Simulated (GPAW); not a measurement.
# Property calculation of CH₆N (charge +1)

CH₆N, charge +1, SMILES C[NH3+], computed with PBE/dzp, scalar-relativistic datasets (GPAW 26.7.0).

The geometry comes from this level: PBE0-D4/def2-TZVP.

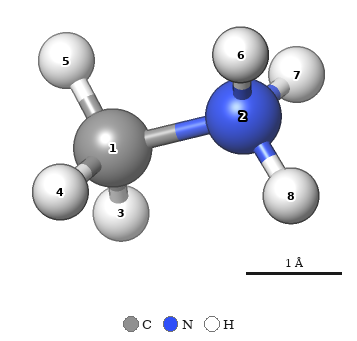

Figure 1. The structure (ball-and-stick view, seen at a tilt; atoms are numbered from 1 in the order of the input). Bond lengths as drawn: C–H 1.09 Å, C–N 1.50 Å and H–N 1.02 Å.

**The input (run_sp.py)**
```python
from ase.io import read
from gpaw import GPAW

# Set up the molecule
system = read('run.xyz')
system.center(vacuum=4.5)

# Calculator
calc = GPAW(mode='lcao', h=0.18, maxiter=150, basis='dzp', charge=1, xc='PBE', txt='-')
system.calc = calc

energy = system.get_potential_energy()
print(f'Energy                  {energy:.5f} eV')
forces = system.get_forces()
print('Forces (eV/Ang)')
for symbol, f in zip(system.symbols, forces):
    print(f'{symbol:2} {f[0]:9.4f} {f[1]:9.4f} {f[2]:9.4f}')
homo, lumo = calc.get_homo_lumo()
print(f'HOMO: {homo:.3f} eV')
print(f'LUMO = {lumo:.3f} eV')
print(f'Gap: {lumo - homo:.3f} eV')
```

**File run.xyz**
```
8

C     -0.225100     0.293000    -0.663400
N      0.218700    -0.284600     0.644500
H     -0.041000    -0.440800    -1.444600
H     -1.286800     0.519400    -0.597800
H      0.345600     1.199300    -0.851500
H      0.065500     0.371300     1.413900
H      1.214900    -0.515300     0.632300
H     -0.291800    -1.142300     0.866700
```

Launch command:
```bash
python run_sp.py
```

**Output**
```
__  _  _
 | _ |_)|_||  |
 |__||  | ||/\| - 26.7.0

units:  Angstrom and eV
cores:  1
OpenMP: False

Versions:
  Python: 3.12.14
  ASE:    3.29.0
  Numpy:  2.5.5
  Scipy:  1.18.1
  Libxc:  7.0.0

        _gpaw.cpython-312-aarch64-linux-gnu.so

Input parameters:
  mode=LCAO(),
  basis={'default': 'dzp'},
  charge=1,
  h=0.18,
  maxiter=150,
  xc=XC(name='PBE')
        .---------------------------.
       /|                           |
      / |                           |
     /  |                           |
    /   |                           |
   /    |                           |
  /     |                           |
 *      |                           |
 |      |                           |
 |      |          H                |
 |      |          N                |
 |      |       HH  HH              |
 |      |         C                 |
 |      |         H                 |
 |      |                           |
 |      .---------------------------.
 |     /                           /
 |    /                           /
 |   /                           /
 |  /                           /
 | /                           /
 |/                           /
 *---------------------------*

Atoms  # Å, Bohr magnetons
|   | symbol |        x |        y |        z |    initial magnetic moments |
|---|--------|----------|----------|----------|-----------------------------|
| 0 |      C | 5.561700 | 5.935300 | 5.281200 | ( 0.0000,  0.0000,  0.0000) |
| 1 |      N | 6.005500 | 5.357700 | 6.589100 | ( 0.0000,  0.0000,  0.0000) |
| 2 |      H | 5.745800 | 5.201500 | 4.500000 | ( 0.0000,  0.0000,  0.0000) |
| 3 |      H | 4.500000 | 6.161700 | 5.346800 | ( 0.0000,  0.0000,  0.0000) |
| 4 |      H | 6.132400 | 6.841600 | 5.093100 | ( 0.0000,  0.0000,  0.0000) |
| 5 |      H | 5.852300 | 6.013600 | 7.358500 | ( 0.0000,  0.0000,  0.0000) |
| 6 |      H | 7.001700 | 5.127000 | 6.576900 | ( 0.0000,  0.0000,  0.0000) |
| 7 |      H | 5.495000 | 4.500000 | 6.811300 | ( 0.0000,  0.0000,  0.0000) |

Unit cell  # Å
| periodic |         x |         y |         z |   lengths |    angles |
|----------|-----------|-----------|-----------|-----------|-----------|
|       no | 11.501700 |  0.000000 |  0.000000 | 11.501700 | 90.000000 |
|       no |  0.000000 | 11.341600 |  0.000000 | 11.341600 | 90.000000 |
|       no |  0.000000 |  0.000000 | 11.858500 | 11.858500 | 90.000000 |

Number of symmetries: 1
Symmetry operations  # r_c * U_cc + t_c -> r_c
|   | kind |            matrix            |
|---|------|------------------------------|
| 0 |  E   |  1, 0, 0,  0, 1, 0,  0, 0, 1 |

BZ-sampling:
  Number of BZ points: 1
  Number of IBZ points: 1

  Monkhorst-Pack size: [1, 1, 1]
  Monkhorst-Pack shift: [0, 0, 0]

K-points  # in reciprocal-cell coordinates
|   |                                coordinates |     weight |
|---|--------------------------------------------|------------|
| 0 | (  0.00000000,   0.00000000,   0.00000000) | 1.00000000 |

basis functions: 56
Spin-components: 1 (collinear spins)
Bands:           13
Projectors:      28
Spin-degeneracy: 2
Datatype:        <class 'float'>

  Storage: CPU
  Wave functions: 5_824 bytes (5_824 per core)

Parallelization:
  kpt:    1
  domain: 1
  band:   1

Density:
  Valence electrons: 15.0
  Components: 1
  Grid points: [64 64 64]
  Charge: 1.0  # |e|

Potential:
  Grid points: [64 64 64]

species:
  C:
    name:    Carbon
    Z:       6.0
    valence: 4
    core:    2
    charge:  0.0  # [|e|]
    file:    C.PBE.gz
    compensation charges:
      type: gauss
      rc: 0.20  # [Å]
      lmax: 2
    cutoffs:
      filter: 1.14  # [Å]
      core: 1.14  # [Å]
    projectors
    | kind |    occ | energy [eV] | rcut [Å] |
    |------|--------|-------------|----------|
    |   2s |  2.000 |     -13.751 |    0.635 |
    |   2p |  2.000 |      -5.284 |    0.635 |
    |    s |        |      13.461 |    0.635 |
    |    p |        |      21.927 |    0.635 |
    |    d |        |       0.000 |    0.635 |

    LCAO basis set for C:
      Name: dzp
      File: C.dzp.basis.gz
      Number of radial functions: 5
      Number of spherical harmonics: 13
        l=0, rc=5.5469 Bohr: 2s-sz confined orbital
        l=1, rc=6.6719 Bohr: 2p-sz confined orbital
        l=0, rc=3.0312 Bohr: 2s-dz split-valence wave
        l=1, rc=3.7500 Bohr: 2p-dz split-valence wave
        l=2, rc=6.6719 Bohr: d-type Gaussian polarization
      Number of RI-basis functions 0

  N:
    name:    Nitrogen
    Z:       7.0
    valence: 5
    core:    2
    charge:  0.0  # [|e|]
    file:    N.PBE.gz
    compensation charges:
      type: gauss
      rc: 0.18  # [Å]
      lmax: 2
    cutoffs:
      filter: 1.11  # [Å]
      core: 0.96  # [Å]
    projectors
    | kind |    occ | energy [eV] | rcut [Å] |
    |------|--------|-------------|----------|
    |   2s |  2.000 |     -18.583 |    0.603 |
    |   2p |  3.000 |      -7.089 |    0.529 |
    |    s |        |       8.629 |    0.603 |
    |    p |        |      20.123 |    0.529 |
    |    d |        |       0.000 |    0.577 |

    LCAO basis set for N:
      Name: dzp
      File: N.dzp.basis.gz
      Number of radial functions: 5
      Number of spherical harmonics: 13
        l=0, rc=4.8594 Bohr: 2s-sz confined orbital
        l=1, rc=6.0625 Bohr: 2p-sz confined orbital
        l=0, rc=2.6094 Bohr: 2s-dz split-valence wave
        l=1, rc=3.2656 Bohr: 2p-dz split-valence wave
        l=2, rc=6.0625 Bohr: d-type Gaussian polarization
      Number of RI-basis functions 0

  H:
    name:    Hydrogen
    Z:       1.0
    valence: 1
    core:    0
    charge:  0.0  # [|e|]
    file:    H.PBE.gz
    compensation charges:
      type: gauss
      rc: 0.15  # [Å]
      lmax: 2
    cutoffs:
      filter: 0.85  # [Å]
      core: 0.53  # [Å]
    projectors
    | kind |    occ | energy [eV] | rcut [Å] |
    |------|--------|-------------|----------|
    |   1s |  1.000 |      -6.494 |    0.476 |
    |    s |        |      20.717 |    0.476 |
    |    p |        |       0.000 |    0.476 |

    LCAO basis set for H:
      Name: dzp
      File: H.dzp.basis.gz
      Number of radial functions: 3
      Number of spherical harmonics: 5
        l=0, rc=6.4219 Bohr: 1s-sz confined orbital
        l=0, rc=3.6094 Bohr: 1s-dz split-valence wave
        l=1, rc=6.4219 Bohr: p-type Gaussian polarization
      Number of RI-basis functions 0

Reference energy: -2584.290593  # eV

eigensolver:
  <gpaw.new.lcao.eigensolver.LCAOEigensolver object at 0xee2b87e831a0>
density mixing:
  MSR1-Mixer
  Pratt-step length: 0.05
  Maximum mixing coefficient: 0.75
  Old densities: 10
  SVD Regularization: 0.005
  Good broyden scale: 1.0
  Trust region scale: 1.0
  Backstep threshold: 4.0
  History deletion threshold: 6.0
  Fourier metric: weight=20.0, sigma=0.015

occupation numbers:
  # Zero width

FastPoissonSolver using
    Stencil: 6*3+1=19 point O(h^6) finite-difference Laplacian
    FFT axes: []
    FST axes: [np.int64(0), np.int64(1), np.int64(2)]

xc functional:
  name: PBE with 2 nearest neighbor stencil
interpolation: tri-quintic # 5. degree polynomial

        .---------------------------.
       /|                           |
      / |                           |
     /  |                           |
    /   |                           |
   /    |                           |
  /     |                           |
 *      |                           |
 |      |                           |
 |      |          H                |
 |      |          N                |
 |      |       HH  HH              |
 |      |         C                 |
 |      |         H                 |
 |      |                           |
 |      .---------------------------.
 |     /                           /
 |    /                           /
 |   /                           /
 |  /                           /
 | /                           /
 |/                           /
 *---------------------------*

Atoms  # Å, Bohr magnetons
|   | symbol |        x |        y |        z |    initial magnetic moments |
|---|--------|----------|----------|----------|-----------------------------|
| 0 |      C | 5.561700 | 5.935300 | 5.281200 | ( 0.0000,  0.0000,  0.0000) |
| 1 |      N | 6.005500 | 5.357700 | 6.589100 | ( 0.0000,  0.0000,  0.0000) |
| 2 |      H | 5.745800 | 5.201500 | 4.500000 | ( 0.0000,  0.0000,  0.0000) |
| 3 |      H | 4.500000 | 6.161700 | 5.346800 | ( 0.0000,  0.0000,  0.0000) |
| 4 |      H | 6.132400 | 6.841600 | 5.093100 | ( 0.0000,  0.0000,  0.0000) |
| 5 |      H | 5.852300 | 6.013600 | 7.358500 | ( 0.0000,  0.0000,  0.0000) |
| 6 |      H | 7.001700 | 5.127000 | 6.576900 | ( 0.0000,  0.0000,  0.0000) |
| 7 |      H | 5.495000 | 4.500000 | 6.811300 | ( 0.0000,  0.0000,  0.0000) |

Unit cell  # Å
| periodic |         x |         y |         z |   lengths |    angles |
|----------|-----------|-----------|-----------|-----------|-----------|
|       no | 11.501700 |  0.000000 |  0.000000 | 11.501700 | 90.000000 |
|       no |  0.000000 | 11.341600 |  0.000000 | 11.341600 | 90.000000 |
|       no |  0.000000 |  0.000000 | 11.858500 | 11.858500 | 90.000000 |

Number of symmetries: 1
Symmetry operations  # r_c * U_cc + t_c -> r_c
|   | kind |            matrix            |
|---|------|------------------------------|
| 0 |  E   |  1, 0, 0,  0, 1, 0,  0, 0, 1 |

BZ-sampling:
  Number of BZ points: 1
  Number of IBZ points: 1

  Monkhorst-Pack size: [1, 1, 1]
  Monkhorst-Pack shift: [0, 0, 0]

K-points  # in reciprocal-cell coordinates
|   |                                coordinates |     weight |
|---|--------------------------------------------|------------|
| 0 | (  0.00000000,   0.00000000,   0.00000000) | 1.00000000 |

basis functions: 56
Spin-components: 1 (collinear spins)
Bands:           13
Projectors:      28
Spin-degeneracy: 2
Datatype:        <class 'float'>

  Storage: CPU
  Wave functions: 5_824 bytes (5_824 per core)

Parallelization:
  kpt:    1
  domain: 1
  band:   1

Density:
  Valence electrons: 15.0
  Components: 1
  Grid points: [64 64 64]
  Charge: 1.0  # |e|

Potential:
  Grid points: [64 64 64]

species:
  C:
    name:    Carbon
    Z:       6.0
    valence: 4
    core:    2
    charge:  0.0  # [|e|]
    file:    C.PBE.gz
    compensation charges:
      type: gauss
      rc: 0.20  # [Å]
      lmax: 2
    cutoffs:
      filter: 1.14  # [Å]
      core: 1.14  # [Å]
    projectors
    | kind |    occ | energy [eV] | rcut [Å] |
    |------|--------|-------------|----------|
    |   2s |  2.000 |     -13.751 |    0.635 |
    |   2p |  2.000 |      -5.284 |    0.635 |
    |    s |        |      13.461 |    0.635 |
    |    p |        |      21.927 |    0.635 |
    |    d |        |       0.000 |    0.635 |

    LCAO basis set for C:
      Name: dzp
      File: C.dzp.basis.gz
      Number of radial functions: 5
      Number of spherical harmonics: 13
        l=0, rc=5.5469 Bohr: 2s-sz confined orbital
        l=1, rc=6.6719 Bohr: 2p-sz confined orbital
        l=0, rc=3.0312 Bohr: 2s-dz split-valence wave
        l=1, rc=3.7500 Bohr: 2p-dz split-valence wave
        l=2, rc=6.6719 Bohr: d-type Gaussian polarization
      Number of RI-basis functions 0

  N:
    name:    Nitrogen
    Z:       7.0
    valence: 5
    core:    2
    charge:  0.0  # [|e|]
    file:    N.PBE.gz
    compensation charges:
      type: gauss
      rc: 0.18  # [Å]
      lmax: 2
    cutoffs:
      filter: 1.11  # [Å]
      core: 0.96  # [Å]
    projectors
    | kind |    occ | energy [eV] | rcut [Å] |
    |------|--------|-------------|----------|
    |   2s |  2.000 |     -18.583 |    0.603 |
    |   2p |  3.000 |      -7.089 |    0.529 |
    |    s |        |       8.629 |    0.603 |
    |    p |        |      20.123 |    0.529 |
    |    d |        |       0.000 |    0.577 |

    LCAO basis set for N:
      Name: dzp
      File: N.dzp.basis.gz
      Number of radial functions: 5
      Number of spherical harmonics: 13
        l=0, rc=4.8594 Bohr: 2s-sz confined orbital
        l=1, rc=6.0625 Bohr: 2p-sz confined orbital
        l=0, rc=2.6094 Bohr: 2s-dz split-valence wave
        l=1, rc=3.2656 Bohr: 2p-dz split-valence wave
        l=2, rc=6.0625 Bohr: d-type Gaussian polarization
      Number of RI-basis functions 0

  H:
    name:    Hydrogen
    Z:       1.0
    valence: 1
    core:    0
    charge:  0.0  # [|e|]
    file:    H.PBE.gz
    compensation charges:
      type: gauss
      rc: 0.15  # [Å]
      lmax: 2
    cutoffs:
      filter: 0.85  # [Å]
      core: 0.53  # [Å]
    projectors
    | kind |    occ | energy [eV] | rcut [Å] |
    |------|--------|-------------|----------|
    |   1s |  1.000 |      -6.494 |    0.476 |
    |    s |        |      20.717 |    0.476 |
    |    p |        |       0.000 |    0.476 |

    LCAO basis set for H:
      Name: dzp
      File: H.dzp.basis.gz
      Number of radial functions: 3
      Number of spherical harmonics: 5
        l=0, rc=6.4219 Bohr: 1s-sz confined orbital
        l=0, rc=3.6094 Bohr: 1s-dz split-valence wave
        l=1, rc=6.4219 Bohr: p-type Gaussian polarization
      Number of RI-basis functions 0

Reference energy: -2584.290593  # eV

eigensolver:
  <gpaw.new.lcao.eigensolver.LCAOEigensolver object at 0xee2b7f562e70>
density mixing:
  MSR1-Mixer
  Pratt-step length: 0.05
  Maximum mixing coefficient: 0.75
  Old densities: 10
  SVD Regularization: 0.005
  Good broyden scale: 1.0
  Trust region scale: 1.0
  Backstep threshold: 4.0
  History deletion threshold: 6.0
  Fourier metric: weight=20.0, sigma=0.015

occupation numbers:
  # Zero width

FastPoissonSolver using
    Stencil: 6*3+1=19 point O(h^6) finite-difference Laplacian
    FFT axes: []
    FST axes: [np.int64(0), np.int64(1), np.int64(2)]

xc functional:
  name: PBE with 2 nearest neighbor stencil
interpolation: tri-quintic # 5. degree polynomial

Initialization done in: 3.706 s

convergence criteria:
- Maximum [total energy] change in last 3 cyles: 0.0005 eV / valence electron
- Maximum integral of absolute [dens]ity change: 0.0001 electrons / valence electron
- Maximum integral of absolute [eigenst]ate change: 4e-08 eV^2 / valence electron
maximum number of iterations: 150

SCF iterations
|iter     |     time |      energy | eigst |  dens |
|---------|----------|-------------|-------|-------|
|iter:   1| 00:00:04 |  -36.042377 |      c|       |
|iter:   2| 00:00:05 |  -35.233756 |      c| -0.57 |
|iter:   3| 00:00:05 |  -31.620823 |      c| -0.61 |
|iter:   4| 00:00:06 |  -31.529960 |      c| -1.23 |
|iter:   5| 00:00:06 |  -31.519799 |      c| -1.73 |
|iter:   6| 00:00:07 |  -31.519698 |      c| -2.57 |
|iter:   7| 00:00:07 |  -31.519705c|      c| -3.06 |
|iter:   8| 00:00:08 |  -31.519708c|      c| -3.51 |
|iter:   9| 00:00:08 |  -31.519708c|      c| -4.36c|

Converged in 9 steps
SCF loop duration: 4.114 s (0.457 s/step)
Energy contributions relative to reference atoms: (reference = -2584.290593)

Energy contributions:
  Kinetic:          23.693230
  Coulomb:         -28.265857
  Zero:              0.305412
  External:          0.000000
  Xc:              -27.252492
  Entropy:           0.000000
  Spinorbit:         0.000000
  ----------------------------
  Free energy:     -31.519708
  Extrapolated:    -31.519708

dipole moment: (5.938225, 5.445422, 6.389799)  # |e|*Ang

Fermi level: -10.749
Eigenvalues  # (at kpt = [0.000, 0.000, 0.000])
| band index |      eig [eV] | occ [0-2] |
|------------|---------------|-----------|
|          0 |       -31.395 |     2.000 |
|          1 |       -23.898 |     2.000 |
|          2 |       -20.692 |     2.000 |
|          3 |       -20.689 |     2.000 |
|          4 |       -18.207 |     2.000 |
|          5 |       -15.877 |     2.000 |
|          6 |       -15.875 |     2.000 |
|          7 |        -5.623 |     0.000 |
|          8 |        -3.610 |     0.000 |
|          9 |        -3.609 |     0.000 |
|         10 |        -3.328 |     0.000 |
|         11 |        -2.257 |     0.000 |
|         12 |        -1.453 |     0.000 |

Gap: 10.252 eV
Transition (v -> c):
  (s=0, k=0, n=6, [0.00, 0.00, 0.00]) -> (s=0, k=0, n=7, [0.00, 0.00, 0.00])
No difference between direct/indirect transitions
vacuum-level: 0.000  # V
Energy                  -31.51971 eV

Forces  # eV/Ang
|        x |        y |        z |
|----------|----------|----------|
|  0.10650 | -0.15064 |  0.34258 |  # C    0
| -0.22724 |  0.16241 | -0.55099 |  # N    1
|  0.13420 | -0.52390 | -0.56372 |  # H    2
| -0.74965 |  0.15857 |  0.03698 |  # H    3
|  0.41634 |  0.65274 | -0.14094 |  # H    4
| -0.13021 |  0.58090 |  0.70297 |  # H    5
|  0.88316 | -0.21333 |  0.00030 |  # H    6
| -0.45662 | -0.76361 |  0.21218 |  # H    7

Force computation time: 0.180  # s
Forces (eV/Ang)
C     0.1065   -0.1506    0.3426
N    -0.2272    0.1624   -0.5510
H     0.1342   -0.5239   -0.5637
H    -0.7497    0.1586    0.0370
H     0.4163    0.6527   -0.1409
H    -0.1302    0.5809    0.7030
H     0.8832   -0.2133    0.0003
H    -0.4566   -0.7636    0.2122
HOMO: -15.875 eV
LUMO = -5.623 eV
Gap: 10.252 eV
```

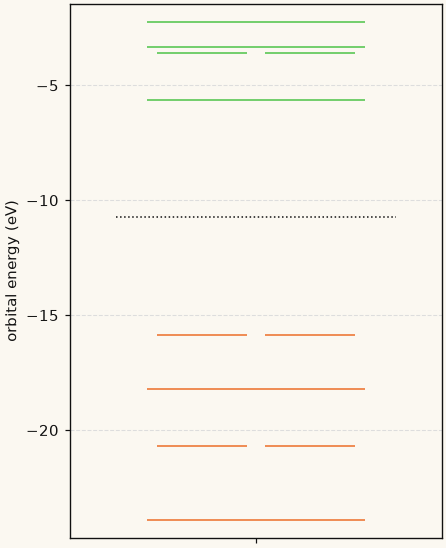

Figure 2. Orbital energies near the frontier; the dotted line parts filled from empty levels, and levels within 0.02 eV of each other stand side by side. Highest filled −15.88 eV, lowest empty −5.62 eV, 10.26 eV apart.

**Results in brief**

- outcome: converged
- energy relative to the program's reference atoms: −31.5197 eV
- basis functions: 56
- largest force: 0.921 eV/Å
- HOMO: −15.88 eV
- LUMO: −5.62 eV
- hardware: 1 thread of Arm Neoverse V2, 24 GiB of memory available, shared host
- wall time: 8.6 s
- peak memory: 0.7 GiB
